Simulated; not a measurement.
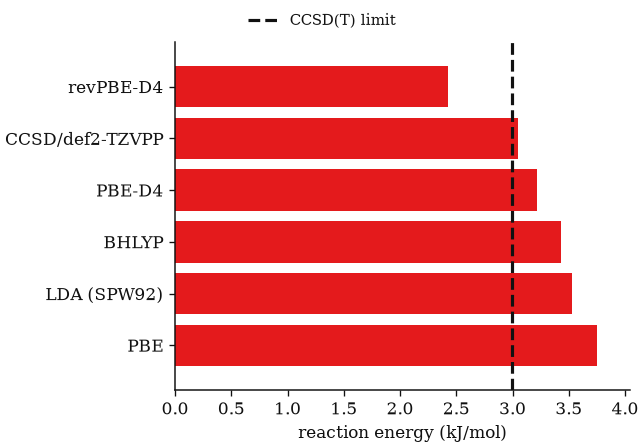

Electronic reaction energy of Ge₂H₆S ([GeH3][S][GeH3]) + SiH₃SCl (S[SiH2]Cl) → GeSiH₅SCl (Cl[SiH2][S][GeH3]) + GeH₄S ([SH][GeH3]) (SMILES in brackets) at several levels (functionals in def2-TZVPP unless a basis is named), isolated molecules at PBE0-D4 triple-zeta geometries, minima by their frequencies, no zero-point or thermal terms. The line is frozen-core CCSD(T) at the basis limit (MP2 extrapolated from triple and quadruple zeta, plus CCSD(T) less MP2 in a smaller set). No dispersion term is added to BHLYP and PBE. The distance of CCSD/def2-TZVPP to the limit includes basis error.

Q: Which level comes closest to the line (CCSD(T) limit), and which misses most?

A: Closest CCSD/def2-TZVPP (3.1 kJ/mol), against 3.0 kJ/mol; farthest PBE (3.7 kJ/mol).

Q: Give the values.

A:
```tsv
level	kJ/mol	less CCSD(T) limit
revPBE-D4	2.4	−0.6
CCSD/def2-TZVPP	3.1	0.1
PBE-D4	3.2	0.2
BHLYP	3.4	0.4
LDA (SPW92)	3.5	0.5
PBE	3.7	0.7
CCSD(T) limit	3.0	0.0
```

Note: no scalar relativity up to krypton; outer-core shells are correlated without core-valence functions, which makes the correlated values less sure; one conformer of each flexible molecule.
